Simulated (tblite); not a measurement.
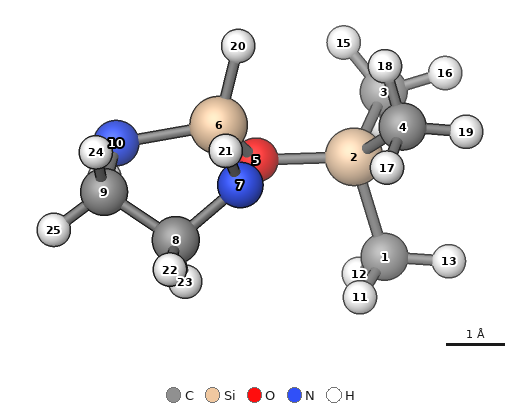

The structure as given in the input (ball-and-stick view, seen at a tilt; atoms are numbered from 1 in the order of the input).

**Geometry relaxation, with input and output: C5H16N2OSi2 (part 1 of 2)**

C5H16N2OSi2, computed with GFN2-xTB geometry optimisation, gas phase (tblite 0.8.0).

It belongs to a series of runs on one base structure; here: H on Si replaced by OSiMe3.

### Input file
```
{"job": {"kind": "relax", "xc": "GFN2-xTB", "basis": "xTB"}, "charge": 0, "multiplicity": 1}
C     -2.194900     1.583400     0.831500
Si    -1.680600     0.076200    -0.153300
C     -3.018200    -0.193800    -1.418800
C     -1.540700    -1.413700     0.932700
O     -0.228400     0.501300    -0.916500
Si     1.043100    -0.590800    -0.717500
N      1.665100    -0.645400     0.972300
C      2.615600     0.470400     0.887500
C      3.409300     0.253100    -0.371100
N      2.487400     0.158000    -1.478900
H     -1.348400     1.847800     1.487600
H     -2.355100     2.471600     0.172100
H     -3.096900     1.355100     1.443300
H     -3.509700     0.758600    -1.702400
H     -2.625100    -0.616900    -2.358100
H     -3.811800    -0.836300    -0.946400
H     -0.775600    -1.226000     1.722100
H     -1.277200    -2.293600     0.307200
H     -2.514000    -1.548700     1.454200
H      0.788200    -1.939400    -1.160300
H      2.272600    -1.501400     1.005000
H      3.311300     0.369700     1.744600
H      2.101700     1.448600     0.890800
H      3.938800    -0.726900    -0.312300
H      4.080300     1.113500    -0.551300
H      2.242300     1.148000    -1.750600
```

The first line tells a small driver script what to run in tblite; the rest is the geometry in Å.

Launched with:
```bash
OMP_NUM_THREADS=1 python <driver script> task.json out
```

### Output
```
step      E/eV     max force
  0    -879.41427    2.166
  1    -879.79769    1.287
  2    -879.96710    0.649
  3    -880.04531    0.652
  4    -880.11819    0.497
  5    -880.15525    0.472
  6    -880.20786    0.616
  7    -880.24243    0.431
  8    -880.26560    0.259
  9    -880.28280    0.325
 10    -880.30086    0.306
 11    -880.31960    0.319
 12    -880.33620    0.210
 13    -880.34968    0.257
 14    -880.36305    0.242
 15    -880.37780    0.284
 16    -880.39113    0.244
 17    -880.40000    0.205
 18    -880.40542    0.169
 19    -880.40979    0.148
 20    -880.41430    0.130
 21    -880.41907    0.151
 22    -880.42368    0.138
 23    -880.42784    0.119
 24    -880.43174    0.121
 25    -880.43606    0.156
 26    -880.44044    0.173
 27    -880.44472    0.154
 28    -880.44854    0.134
 29    -880.45363    0.182
 30    -880.45979    0.203
 31    -880.46654    0.184
 32    -880.47226    0.132
 33    -880.47607    0.117
 34    -880.47920    0.117
 35    -880.48365    0.159
 36    -880.48974    0.197
 37    -880.49652    0.269
 38    -880.49730    0.583
 39    -880.51222    0.224
 40    -880.52036    0.221
 41    -880.53424    0.695
 42    -880.54862    0.239
 43    -880.56253    0.310
 44    -880.53659    1.368
 45    -880.58894    0.175
 46    -880.59763    0.172
 47    -880.60740    0.385
 48    -880.61344    0.169
 49    -880.61841    0.136
 50    -880.62542    0.150
 51    -880.62817    0.147
 52    -880.63072    0.143
 53    -880.63328    0.120
 54    -880.63521    0.075
 55    -880.63620    0.068
 56    -880.63694    0.054
 57    -880.63747    0.068
 58    -880.63783    0.066
 59    -880.63808    0.037
 60    -880.63837    0.039
 61    -880.63879    0.056
 62    -880.63932    0.075
 63    -880.63979    0.074
 64    -880.64012    0.043
 65    -880.64040    0.036
 66    -880.64075    0.044
 67    -880.64111    0.060
 68    -880.64143    0.046
 69    -880.64172    0.035
 70    -880.64204    0.051
 71    -880.64242    0.057
 72    -880.64277    0.055
 73    -880.64303    0.040
 74    -880.64327    0.039
 75    -880.64360    0.041
 76    -880.64403    0.060
 77    -880.64448    0.059
 78    -880.64484    0.037
 79    -880.64512    0.029
 80    -880.64537    0.049
 81    -880.64561    0.049
 82    -880.64581    0.031
 83    -880.64599    0.034
 84    -880.64618    0.032
 85    -880.64639    0.044
 86    -880.64662    0.046
 87    -880.64685    0.034
 88    -880.64710    0.035
 89    -880.64740    0.039
 90    -880.64776    0.037
 91    -880.64813    0.042
 92    -880.64852    0.054
 93    -880.64894    0.058
 94    -880.64953    0.059
 95    -880.65031    0.064
 96    -880.65113    0.064
 97    -880.65202    0.082
 98    -880.65313    0.096
 99    -880.65406    0.110
100    -880.65580    0.090
101    -880.65718    0.069
102    -880.65798    0.056
103    -880.65855    0.051
104    -880.65904    0.058
105    -880.65958    0.069
106    -880.66020    0.061
107    -880.66073    0.061
108    -880.66115    0.040
109    -880.66153    0.043
110    -880.66198    0.052
111    -880.66265    0.063
112    -880.66329    0.051
113    -880.66390    0.052
114    -880.66444    0.042
115    -880.66492    0.051
116    -880.66531    0.040
117    -880.66558    0.026
118    -880.66578    0.028
119    -880.66595    0.036
120    -880.66610    0.032
121    -880.66624    0.037
122    -880.66635    0.021
123    -880.66646    0.018
124    -880.66657    0.023
125    -880.66671    0.029
126    -880.66685    0.028
127    -880.66699    0.034
128    -880.66712    0.029
129    -880.66723    0.024
130    -880.66735    0.022
131    -880.66746    0.020
132    -880.66756    0.028
133    -880.66766    0.020
134    -880.66774    0.018
135    -880.66782    0.017
136    -880.66790    0.015
137    -880.66797    0.015
138    -880.66802    0.010
139    -880.66806    0.009
```

### Trajectory as extended XYZ (Å, eV, eV/Å), 8 of the 140 frames kept, from step=0 to step=139
```
26
Properties=species:S:1:pos:R:3:forces:R:3 step=0 energy=-879.41427
C    -2.1949    1.5834    0.8315    0.0930   0.9410   0.4610
Si   -1.6806    0.0762   -0.1533    0.7550   1.2060  -0.8070
C    -3.0182   -0.1938   -1.4188   -1.1940  -0.1230  -0.7620
C    -1.5407   -1.4137    0.9327    0.0600  -0.6670   0.9650
O    -0.2284    0.5013   -0.9165    0.4740  -1.9390   0.8410
Si    1.0431   -0.5908   -0.7175   -0.0290   1.5350  -0.1290
N     1.6651   -0.6454    0.9723    0.3140  -0.3390  -1.4900
C     2.6156    0.4704    0.8875    0.6770  -0.6260   1.4760
C     3.4093    0.2531   -0.3711    0.7000   0.5110  -0.6470
N     2.4874    0.1580   -1.4789   -1.7570   0.9300   0.0340
H    -1.3484    1.8478    1.4876   -0.6200   0.0170  -0.0140
H    -2.3551    2.4716    0.1721   -0.1440  -0.7820   0.6780
H    -3.0969    1.3551    1.4433    0.7570   0.5060  -0.5120
H    -3.5097    0.7586   -1.7024    0.2730  -0.5980   0.2050
H    -2.6251   -0.6169   -2.3581   -0.4660  -0.1050   0.5490
H    -3.8118   -0.8363   -0.9464    0.7920   0.5000  -0.8840
H    -0.7756   -1.2260    1.7221   -0.4960  -0.4970  -0.7150
H    -1.2772   -2.2936    0.3072   -0.2600   0.4540   0.8930
H    -2.5140   -1.5487    1.4542    0.7700  -0.3270  -0.4000
H     0.7882   -1.9394   -1.1603   -0.0330  -0.0760  -0.2240
H     2.2726   -1.5014    1.0050   -0.9020   0.8900   0.3310
H     3.3113    0.3697    1.7446   -0.3760   0.4900  -0.0100
H     2.1017    1.4486    0.8908    0.1570  -0.5860   0.0250
H     3.9388   -0.7269   -0.3123   -0.0300   0.7650  -0.0010
H     4.0803    1.1135   -0.5513    0.2150  -0.6510   0.0920
H     2.2423    1.1480   -1.7506    0.2690  -1.4290   0.0450
26
Properties=species:S:1:pos:R:3:forces:R:3 step=20 energy=-880.41430
C    -2.1676    1.6626    0.8844    0.0140  -0.1010  -0.0600
Si   -1.7954    0.0766   -0.1115   -0.0140  -0.1140   0.0290
C    -3.0854   -0.1939   -1.4930    0.0670  -0.0180   0.0650
C    -1.6361   -1.4524    1.0181   -0.0290   0.0610  -0.0640
O    -0.3236    0.1968   -0.8471   -0.0580   0.0210  -0.0060
Si    1.0891   -0.5882   -0.7478   -0.0190   0.0090   0.0300
N     1.6708   -0.5863    0.8959    0.0720   0.0200   0.0450
C     2.7353    0.4068    0.9289    0.0570   0.0190  -0.0200
C     3.4619    0.3460   -0.4215   -0.0070   0.0520   0.0800
N     2.4302    0.2503   -1.4383    0.0700   0.0270   0.0090
H    -1.3545    1.9064    1.5616   -0.0090   0.0130  -0.0340
H    -2.3376    2.5153    0.2335    0.0670   0.0030   0.0060
H    -3.0664    1.5303    1.4795    0.0130  -0.0060   0.0060
H    -3.5354    0.7390   -1.8203    0.0490  -0.0430  -0.0160
H    -2.6241   -0.6695   -2.3529   -0.0250   0.0360  -0.0280
H    -3.8889   -0.8401   -1.1540   -0.0050   0.0290   0.0130
H    -0.8176   -1.2859    1.7149   -0.1100  -0.0510  -0.0030
H    -1.3655   -2.3104    0.4063   -0.0490   0.0010   0.0810
H    -2.5323   -1.7036    1.5790    0.0690   0.0540  -0.0310
H     0.9906   -1.8977   -1.3790   -0.0230  -0.0210   0.0280
H     1.9719   -1.4590    1.3044   -0.0800   0.0190  -0.0870
H     3.4065    0.2667    1.7777   -0.0390  -0.0310  -0.0170
H     2.2490    1.3863    1.0039    0.0910  -0.0250   0.0890
H     4.0669   -0.5706   -0.4562   -0.0310   0.0950  -0.0420
H     4.1121    1.2087   -0.5715    0.0000  -0.0320  -0.0480
H     2.3254    1.0885   -1.9821   -0.0720  -0.0180  -0.0270
26
Properties=species:S:1:pos:R:3:forces:R:3 step=40 energy=-880.52036
C    -2.0616    1.5723    0.8229   -0.0480   0.0210   0.0340
Si   -1.8637   -0.0727   -0.1177    0.0100   0.0810  -0.0260
C    -3.1044   -0.2477   -1.5570   -0.0170  -0.0240  -0.0070
C    -1.8746   -1.5283    1.1162    0.0070   0.0080  -0.0080
O    -0.4111    0.0003   -0.8634    0.0310  -0.0080  -0.0370
Si    1.1064   -0.5311   -0.7140   -0.0310   0.0390  -0.0290
N     1.7107   -0.4233    0.8931    0.1240  -0.1540   0.0110
C     2.9570    0.3230    0.9502   -0.0230   0.0240   0.0890
C     3.4567    0.5714   -0.4808    0.0380  -0.0320  -0.0030
N     2.3079    0.5039   -1.3424   -0.0520   0.1730  -0.0010
H    -1.2270    1.7281    1.5017   -0.0280  -0.0310  -0.0240
H    -2.0793    2.4141    0.1350   -0.0210  -0.0290   0.0330
H    -2.9760    1.6002    1.4092    0.0160   0.0230  -0.0300
H    -3.3972    0.7265   -1.9406    0.0040  -0.0430   0.0370
H    -2.6425   -0.7892   -2.3777   -0.0270  -0.0160   0.0160
H    -4.0126   -0.7762   -1.2803    0.0620   0.0440   0.0480
H    -1.0765   -1.4045    1.8433   -0.0140   0.0500  -0.0220
H    -1.7117   -2.4866    0.6318   -0.0310   0.0370  -0.0790
H    -2.8085   -1.5901    1.6640   -0.0450  -0.0120   0.0050
H     1.0766   -1.8686   -1.3002    0.1180  -0.0820  -0.0520
H     1.6520   -1.2069    1.5258    0.0800   0.2010  -0.0440
H     3.7228   -0.2025    1.5222   -0.0080  -0.0120   0.0940
H     2.7546    1.2880    1.4346    0.0390  -0.0540   0.0350
H     4.1869   -0.2101   -0.7436   -0.0230  -0.0040  -0.0710
H     3.9599    1.5391   -0.5665   -0.0410  -0.0340   0.0550
H     2.3343    1.0935   -2.1525   -0.1200  -0.1650  -0.0260
26
Properties=species:S:1:pos:R:3:forces:R:3 step=60 energy=-880.63837
C    -2.0275    1.5602    0.7969   -0.0050   0.0090  -0.0030
Si   -1.8730   -0.0923   -0.1369    0.0050   0.0030   0.0080
C    -3.1142   -0.2708   -1.5715   -0.0050   0.0060   0.0140
C    -2.0010   -1.5227    1.1163   -0.0090  -0.0030  -0.0010
O    -0.4035   -0.1629   -0.8400    0.0050  -0.0060  -0.0050
Si    1.1543   -0.5442   -0.6757    0.0160   0.0080  -0.0240
N     1.8361   -0.4720    0.8862    0.0000  -0.0060  -0.0030
C     3.0817    0.2510    0.9443    0.0080   0.0040   0.0310
C     3.4168    0.6908   -0.4890    0.0140  -0.0130   0.0240
N     2.1747    0.7222   -1.2244    0.0280   0.0100  -0.0160
H    -1.2068    1.6704    1.5000   -0.0100   0.0020  -0.0010
H    -1.9882    2.4079    0.1197   -0.0010  -0.0030  -0.0160
H    -2.9558    1.6270    1.3559   -0.0060   0.0010  -0.0080
H    -3.3620    0.6927   -2.0054    0.0060   0.0040   0.0010
H    -2.6998   -0.8870   -2.3637   -0.0030  -0.0060   0.0250
H    -4.0421   -0.7287   -1.2451   -0.0060   0.0090   0.0150
H    -1.2121   -1.4374    1.8582   -0.0120  -0.0160   0.0000
H    -1.8886   -2.4880    0.6322    0.0010   0.0000  -0.0130
H    -2.9497   -1.5258    1.6433   -0.0090  -0.0030  -0.0080
H     1.2867   -1.8490   -1.3304   -0.0010  -0.0330  -0.0080
H     1.5781   -0.9736    1.7148    0.0120  -0.0030   0.0030
H     3.8913   -0.3709    1.3456    0.0040  -0.0160  -0.0090
H     2.9775    1.1245    1.6006   -0.0090   0.0360  -0.0130
H     4.1249   -0.0283   -0.9280   -0.0080   0.0240  -0.0150
H     3.8891    1.6785   -0.4935   -0.0110  -0.0200  -0.0060
H     2.2924    0.9511   -2.1971   -0.0060   0.0100   0.0270
```

Cost: the GFN2-xTB geometry optimisation behind this (26 atoms in its input) took 1.7 s (wall time) on one thread of Arm Neoverse V1, with a peak memory of 0.18 GiB. The host was shared, so the time is rough.
